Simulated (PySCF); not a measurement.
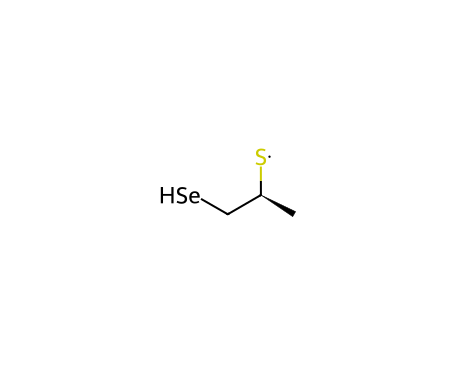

State: neutral, doublet. The geometry was computed by an optimisation with GFN2-xTB. No frequency run is at hand to confirm it as a minimum. Properties computed with UKS B3LYP, def2-TZVP-core on Se, pcH-1 on C H S, non-relativistic (PySCF 2.14.0).

What does the calculation give?

The species is C₃H₇SSe (`C[C@H]([S])C[SeH]`).
- ⟨S²⟩ of the determinant: 0.753
- isotropic g value: 2.16762

The run warned: orbitally degenerate or nearly so: second-order g, spin-orbit hyperfine and D do not apply.

The geometry is semi-empirical. Around Se such bond lengths and angles can be off by a tenth of an ångström or more and by several degrees, and values that hang on the shape move with them.

Cost: the PySCF run behind this (12 atoms in its input) needed 2.5 min of wall time on one thread of Arm Neoverse V2, with a peak memory of 1.1 GiB. The host was shared with other jobs.
